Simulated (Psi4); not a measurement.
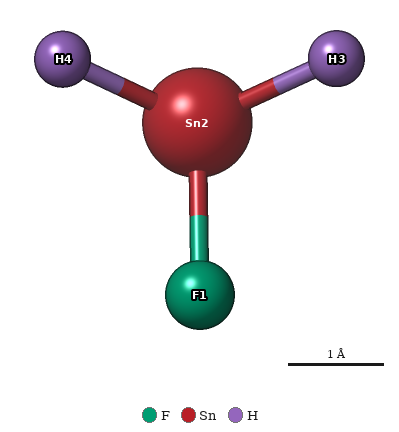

The input geometry (ball-and-stick view, seen at a tilt; atoms are numbered from 1 in the order of the input). Sticks mark near contacts.

# Single-point calculation of SnH$_{2}$F

System: SnH$_{2}$F, multiplicity 2, SMILES [F][SnH2].
Method: B2PLYP/def2-TZVPD, UKS, core potentials def2 (Psi4 1.11).

The geometry comes from this level: PBE0-D4/def2-TZVP.

### Input file (input.dat)
```
memory 1600 MB

molecule geom {
  0 2
  F     -2.93398878    -0.35904796     1.21074753
  Sn     0.05347925    -0.45769167    -0.88495874
  H      2.23762470    -1.99252723     0.99040546
  H      0.74776463     2.69512740    -1.35436671
  units au
  symmetry c1
}

set reference uks
set puream true
set scf_type direct
set dft_radial_points 99
set dft_spherical_points 590
set num_frozen_docc 5
set ints_tolerance 1e-08
set maxiter 100

energy('b2plyp/def2-TZVPD')
print_variables()
```

Hardware: 1 thread of Intel Xeon @ 2.60GHz (Ice Lake), 24 GiB of memory available, shared host.

Command:
```bash
psi4 -n 1 input.dat output.dat
```

### Log
```
Psi4 1.11 release

   => Loading Basis Set <=

    Name: DEF2-TZVPD
    Role: ORBITAL
    Keyword: BASIS

    !!!  WARNING: ECP capability is in beta. Please check occupations closely.  !!!

         ---------------------------------------------------------
                                   SCF
                              UKS Reference
                        1 Threads,   1525 MiB Core
         ---------------------------------------------------------

  ==> Geometry <==

    Molecular point group: c1
    Full point group: C1

    Geometry (in Bohr), charge = 0, multiplicity = 2:

       Center              X                  Y                   Z               Mass
    ------------   -----------------  -----------------  -----------------  -----------------
         F           -2.605282401520     0.073772787489     1.803106735952    18.998403162730
         SN           0.382185628480    -0.024870922511    -0.292599534048   119.902201630000
         H            2.566331078480    -1.559706482511     1.582764665952     1.007825032230
         H            1.076471008480     3.127948147489    -0.762007504048     1.007825032230

  Running in c1 symmetry.

  Rotational constants: A =      2.98623  B =      0.26527  C =      0.25432 [cm^-1]
  Rotational constants: A =  89524.90097  B =   7952.45731  C =   7624.38984 [MHz]
  Nuclear repulsion =   71.224961432234309

  Charge       = 0
  Multiplicity = 2
  Electrons    = 33
  Nalpha       = 17
  Nbeta        = 16

  ==> Algorithm <==

  SCF Algorithm Type is DIRECT.
  DIIS enabled.
  MOM disabled.
  Fractional occupation disabled.
  Guess Type is SAD.
  Energy threshold   = 1.00e-06
  Density threshold  = 1.00e-06
  Integral threshold = 1.00e-08

  ==> Primary Basis <==

  Basis Set: DEF2-TZVPD
    Blend: DEF2-TZVPD
    Number of shells: 42
    Number of basis functions: 114
    Number of Cartesian functions: 130
    Spherical Harmonics?: true
    Max angular momentum: 3

  Core potential: DEF2-TZVPD
    Number of shells: 4
    Number of ECP primitives: 18
    Number of ECP core electrons: 28
    Max angular momentum: 3

  ==> DFT Potential <==

   => LibXC <=

    Version 7.1.2

   => Composite Functional: B2PLYP <=

    B2PLYP Double Hybrid Exchange-Correlation Functional

    Deriv               =              1
    GGA                 =           TRUE
    Meta                =          FALSE

    Exchange Hybrid     =           TRUE
    MP2 Hybrid          =           TRUE

   => Exchange Functionals <=

    0.4700     XC_GGA_X_B88

   => Exact (HF) Exchange <=

    0.5300               HF

   => Correlation Functionals <=

    0.7300     XC_GGA_C_LYP

   => MP2 Correlation <=

    0.2700       MP2

   => LibXC Density Thresholds  <==

    XC_GGA_C_LYP:  1.00E-14
    XC_GGA_X_B88:  1.00E-15

   => Molecular Quadrature <=

    Radial Scheme          =       TREUTLER
    Pruning Scheme         =           NONE
    Nuclear Scheme         =       TREUTLER

    Blocking Scheme        =         OCTREE
    BS radius alpha        =              1
    Pruning alpha          =              1
    Radial Points          =             99
    Spherical Points       =            590
    Total Points           =         225874
    Total Blocks           =           1701
    Max Points             =            256
    Max Functions          =            113
    Weights Tolerance      =       1.00E-15

   => Loading Basis Set <=

    Name: (DEF2-TZVPD AUX)
    Role: JKFIT
    Keyword: DF_BASIS_SCF

  Starting with a DF guess...

  ==> Integral Setup <==

  DFHelper Memory: AOs need 0.036 GiB; user supplied 0.505 GiB.
  SCF_SUBTYPE=INCORE selected. In-core MEM_DF algorithm will be used.
  Using in-core AOs.

  ==> MemDFJK: Density-Fitted J/K Matrices <==

    J tasked:                   Yes
    K tasked:                   Yes
    wK tasked:                   No
    Memory [MiB]:               517
    Algorithm:                 Core
    Schwarz Cutoff:           1E-08
    Mask sparsity (%):       1.3081
    Fitting Condition:        1E-10

   => Auxiliary Basis Set <=

  Basis Set: (DEF2-TZVPD AUX)
    Blend: DEF2-UNIVERSAL-JKFIT
    Number of shells: 83
    Number of basis functions: 331
    Number of Cartesian functions: 442
    Spherical Harmonics?: true
    Max angular momentum: 5

  Cached 100.0% of DFT collocation blocks in 0.612 [GiB].

  Minimum eigenvalue in the overlap matrix is 8.9626318714E-04.
  Reciprocal condition number of the overlap matrix is 1.4731983244E-04.
    Using symmetric orthogonalization.

  ==> Pre-Iterations <==

  SCF Guess: Superposition of Atomic Densities via on-the-fly atomic UHF (no occupation information).

   -------------------------
    Irrep   Nso     Nmo
   -------------------------
     A        114     114
   -------------------------
    Total     114     114
   -------------------------

  ==> Iterations <==

                           Total Energy        Delta E     RMS |[F,P]|

   @DF-UKS iter SAD:  -313.35744443240833   -3.13357e+02   0.00000e+00
   @DF-UKS iter   1:  -314.76057504247166   -1.40313e+00   5.83055e-03 ADIIS/DIIS
   @DF-UKS iter   2:  -314.76403974850604   -3.46471e-03   6.52635e-03 ADIIS/DIIS
   @DF-UKS iter   3:  -314.92129605019886   -1.57256e-01   1.14055e-03 ADIIS/DIIS
   @DF-UKS iter   4:  -314.92639395985765   -5.09791e-03   1.53392e-04 ADIIS/DIIS
   @DF-UKS iter   5:  -314.92654583142405   -1.51872e-04   3.48612e-05 DIIS
   @DF-UKS iter   6:  -314.92656359266033   -1.77612e-05   1.06254e-05 DIIS
   @DF-UKS iter   7:  -314.92656582580048   -2.23314e-06   4.52482e-06 DIIS
   @DF-UKS iter   8:  -314.92656621158977   -3.85789e-07   1.23042e-06 DIIS
   @DF-UKS iter   9:  -314.92656626141741   -4.98276e-08   5.26413e-07 DIIS

  DF guess converged.

  ==> DirectJK: Integral-Direct J/K Matrices <==

    J tasked:                  Yes
    K tasked:                  Yes
    wK tasked:                  No
    Integrals threads:           1
    Screening Type:           CSAM
    Screening Cutoff:        1E-08
    Incremental Fock:           No

   @UKS iter  10:  -314.92659005060324   -3.14927e+02   8.73823e-06 DIIS
   @UKS iter  11:  -314.92659008854827   -3.79450e-08   3.69947e-07 DIIS
  Energy and wave function converged.

  ==> Post-Iterations <==

   Electrons on quadrature grid:
      Nalpha   =   17.0000001666 ; deviation = 1.666e-07
      Nbeta    =   16.0000001737 ; deviation = 1.737e-07
      Ntotal   =   33.0000003403 ; deviation = 3.403e-07

   @Spin Contamination Metric:   4.408524464E-03
   @S^2 Expected:                7.500000000E-01
   @S^2 Observed:                7.544085245E-01
   @S   Expected:                5.000000000E-01
   @S   Observed:                5.000000000E-01

    Orbital Energies [Eh]
    ---------------------

    Alpha Occupied:

       1A    -25.299194     2A     -5.444147     3A     -3.724262
       4A     -3.720726     5A     -3.717582     6A     -1.295398
       7A     -1.174284     8A     -1.174227     9A     -1.170244
      10A     -1.169185    11A     -1.157916    12A     -0.600579
      13A     -0.481169    14A     -0.477134    15A     -0.464037
      16A     -0.400115    17A     -0.283497

    Alpha Virtual:

      18A     -0.002899    19A      0.021725    20A      0.044515
      21A      0.054630    22A      0.083797    23A      0.089168
      24A      0.091172    25A      0.095604    26A      0.105115
      27A      0.133234    28A      0.140558    29A      0.169784
      30A      0.207803    31A      0.208904    32A      0.213572
      33A      0.237629    34A      0.247731    35A      0.252929
      36A      0.275847    37A      0.304004    38A      0.322222
      39A      0.338119    40A      0.353015    41A      0.382307
      42A      0.401635    43A      0.415799    44A      0.418465
      45A      0.448457    46A      0.521010    47A      0.522121
      48A      0.595591    49A      0.634046    50A      0.675740
      51A      0.683786    52A      0.744348    53A      0.822468
      54A      0.826103    55A      0.847812    56A      0.867274
      57A      0.894591    58A      0.900144    59A      0.915887
      60A      1.054954    61A      1.065276    62A      1.066163
      63A      1.136409    64A      1.159530    65A      1.194726
      66A      1.222642    67A      1.283732    68A      1.286261
      69A      1.307426    70A      1.309276    71A      1.554943
      72A      1.757977    73A      1.828224    74A      1.853001
      75A      1.863370    76A      2.279819    77A      2.295048
      78A      2.390153    79A      2.401263    80A      2.408235
      81A      2.429713    82A      2.452501    83A      2.455586
      84A      2.456695    85A      2.495500    86A      2.513025
      87A      2.620954    88A      2.638574    89A      2.804747
      90A      2.903192    91A      2.936029    92A      3.590802
      93A      3.618948    94A      3.713581    95A      3.920107
      96A      4.335901    97A      7.124521    98A      7.126220
      99A      7.130752   100A      7.131222   101A      7.175468
     102A      7.182754   103A      7.255474   104A      8.737749
     105A      8.740675   106A      8.783211   107A      8.802603
     108A      9.004198   109A     36.567583   110A     37.127055
     111A     37.232963   112A     37.272817   113A     57.747585
     114A    113.043195

    Beta Occupied:

       1A    -25.296829     2A     -5.440649     3A     -3.719857
       4A     -3.717440     5A     -3.717192     6A     -1.289842
       7A     -1.170685     8A     -1.169098     9A     -1.166550
      10A     -1.166278    11A     -1.154532    12A     -0.576046
      13A     -0.473935    14A     -0.463316    15A     -0.452693
      16A     -0.376262

    Beta Virtual:

      17A     -0.092364    18A      0.005791    19A      0.025198
      20A      0.058573    21A      0.059809    22A      0.084037
      23A      0.095061    24A      0.095666    25A      0.096292
      26A      0.113531    27A      0.137686    28A      0.147798
      29A      0.182306    30A      0.207750    31A      0.209661
      32A      0.215550    33A      0.240349    34A      0.255890
      35A      0.260514    36A      0.289274    37A      0.312373
      38A      0.326315    39A      0.339867    40A      0.366411
      41A      0.392017    42A      0.407978    43A      0.418300
      44A      0.424242    45A      0.459439    46A      0.529717
      47A      0.532898    48A      0.601616    49A      0.637233
      50A      0.679007    51A      0.688927    52A      0.746760
      53A      0.832746    54A      0.835546    55A      0.857134
      56A      0.878166    57A      0.904214    58A      0.911326
      59A      0.928834    60A      1.066690    61A      1.072051
      62A      1.075363    63A      1.146321    64A      1.166349
      65A      1.200097    66A      1.227177    67A      1.298700
      68A      1.302744    69A      1.311723    70A      1.320698
      71A      1.557922    72A      1.774053    73A      1.842341
      74A      1.868839    75A      1.877480    76A      2.291279
      77A      2.307953    78A      2.397024    79A      2.406702
      80A      2.410179    81A      2.433321    82A      2.458494
      83A      2.459785    84A      2.461296    85A      2.501593
      86A      2.517855    87A      2.627361    88A      2.642566
      89A      2.810704    90A      2.915374    91A      2.952394
      92A      3.596493    93A      3.620150    94A      3.721814
      95A      3.923969    96A      4.338614    97A      7.127032
      98A      7.128797    99A      7.132909   100A      7.133436
     101A      7.178831   102A      7.184477   103A      7.258183
     104A      8.741915   105A      8.745530   106A      8.789532
     107A      8.804967   108A      9.008853   109A     36.568051
     110A     37.130632   111A     37.233000   112A     37.273643
     113A     57.749356   114A    113.031275

    Final Occupation by Irrep:
              A
    DOCC [    16 ]
    SOCC [     1 ]
    NA   [    17 ]
    NB   [    16 ]

  @UKS Final Energy:  -314.92659008854827

   => Energetics <=

    Nuclear Repulsion Energy =             71.2249614322343092
    One-Electron Energy =                -659.2183995786123205
    Two-Electron Energy =                 287.1295156751333479
    DFT Exchange-Correlation Energy =     -14.0626676173035712
    Empirical Dispersion Energy =           0.0000000000000000
    VV10 Nonlocal Energy =                  0.0000000000000000
    Total Energy =                       -314.9265900885482665

  UHF NO Occupations:
  HONO-2 :   15  A 1.9992285
  HONO-1 :   16  A 1.9988799
  HONO-0 :   17  A 1.0000000
  LUNO+0 :   18  A 0.0011201
  LUNO+1 :   19  A 0.0007715
  LUNO+2 :   20  A 0.0001844
  LUNO+3 :   21  A 0.0000543

Computation Completed

Properties will be evaluated at   0.000000,   0.000000,   0.000000 [a0]

Properties computed using the SCF density matrix

 Multipole Moments:

 ------------------------------------------------------------------------------------
     Multipole            Electronic (a.u.)      Nuclear  (a.u.)        Total (a.u.)
 ------------------------------------------------------------------------------------

 L = 1.  Multiply by 2.5417464519 to convert [e a0] to [Debye]
 Dipole X            :         12.2589348          -11.3966557            0.8622791
 Dipole Y            :         -1.7816800            1.6850365           -0.0966435
 Dipole Z            :        -11.3528377           10.6115280           -0.7413097
 Magnitude           :                                                    1.1412297

 ------------------------------------------------------------------------------------

	total time  =         17 seconds =       0.28 minutes

   => Loading Basis Set <=

    Name: (DEF2-TZVPD AUX)
    Role: RIFIT
    Keyword: DF_BASIS_MP2

	 --------------------------------------------------------
	                          DF-MP2
	      2nd-Order Density-Fitted Moller-Plesset Theory
	              UMP2 Wavefunction,   1 Threads

	 --------------------------------------------------------

	 --------------------------------------------------------
	                 NBF =   114, NAUX =   340
	 --------------------------------------------------------
	   CLASS    FOCC     OCC    AOCC    AVIR     VIR    FVIR
	   ALPHA       5      17      12      97      97       0
	    BETA       5      16      11      98      98       0
	 --------------------------------------------------------

	-----------------------------------------------------------
	 ==================> DF-MP2 Energies <====================
	-----------------------------------------------------------
	 Reference Energy          =    -314.9265900885482665 [Eh]
	 Singles Energy            =      -0.0000000000000000 [Eh]
	 Same-Spin Energy          =      -0.2005701979407105 [Eh]
	 Opposite-Spin Energy      =      -0.4723152680842835 [Eh]
	 Correlation Energy        =      -0.6728854660249939 [Eh]
	 Total Energy              =    -315.5994755545732460 [Eh]
	-----------------------------------------------------------
	 ================> DF-SCS-MP2 Energies <==================
	-----------------------------------------------------------
	 SCS Same-Spin Scale       =       0.3333333333333333 [-]
	 SCS Opposite-Spin Scale   =       1.2000000000000000 [-]
	 SCS Same-Spin Energy      =      -0.0668567326469035 [Eh]
	 SCS Opposite-Spin Energy  =      -0.5667783217011402 [Eh]
	 SCS Correlation Energy    =      -0.6336350543480437 [Eh]
	 SCS Total Energy          =    -315.5602251428962859 [Eh]
	-----------------------------------------------------------

    B2PLYP Energy Summary
    ---------------------
    DFT Reference Energy                  =  -314.9265900885482665
    Scaled MP2 Correlation                =    -0.1816790758267484
    @Final double-hybrid DFT total energy =  -315.1082691643750309

	total time  =          0 seconds =       0.00 minutes

  Variable Map:
  ----------------------------------------------------------------------------
  "B2PLYP DOUBLE-HYBRID CORRECTION ENERGY" =>      -0.181679075827
  "B2PLYP TOTAL ENERGY"                    =>    -315.108269164375
  "CURRENT ENERGY"                         =>    -315.108269164375
  "CURRENT REFERENCE ENERGY"               =>    -314.926590088548
  "DD SOLVATION ENERGY"                    =>       0.000000000000
  "DFT FUNCTIONAL TOTAL ENERGY"            =>    -314.926590088548
  "DFT TOTAL ENERGY"                       =>    -315.108269164375
  "DFT VV10 ENERGY"                        =>       0.000000000000
  "DFT XC ENERGY"                          =>     -14.062667617304
  "DOUBLE-HYBRID CORRECTION ENERGY"        =>      -0.181679075827
  "GRID ELECTRONS ALPHA"                   =>      17.000000166603
  "GRID ELECTRONS BETA"                    =>      16.000000173720
  "GRID ELECTRONS TOTAL"                   =>      33.000000340323
  "NUCLEAR REPULSION ENERGY"               =>      71.224961432234
  "ONE-ELECTRON ENERGY"                    =>    -659.218399578612
  "PCM POLARIZATION ENERGY"                =>       0.000000000000
  "PE ENERGY"                              =>       0.000000000000
  "SCF ITERATION ENERGY"                   =>    -314.926590088548
  "SCF ITERATIONS"                         =>      11.000000000000
  "SCF TOTAL ENERGY"                       =>    -314.926590088548
  "TWO-ELECTRON ENERGY"                    =>     287.129515675133
  "XC GRID RADIAL POINTS"                  =>      99.000000000000
  "XC GRID SPHERICAL POINTS"               =>     590.000000000000
  "XC GRID TOTAL POINTS"                   =>  225874.000000000000

  Array Variable Map:
  ----------------------------------------------------------------------------
  "CURRENT DIPOLE"                         =>       0.862279071030 ... -0.741309669264 1 by 3
  "SCF DIPOLE"                             =>       0.862279071030 ... -0.741309669264 1 by 3
  "SCF TOTAL ENERGIES"                     =>    -314.926590050603 ... -314.926590088548 1 by 2

    Psi4 run time: 0:00:17.34
```

### Summary

| quantity | value |
| --- | --- |
| outcome | converged |
| total energy | −315.108269 hartree |
| SCF energy | −314.926590 hartree |
| basis functions | 114 |
| ⟨S²⟩ | 0.754 |
| wall time | 19 s |
| peak memory | 0.88 GiB |
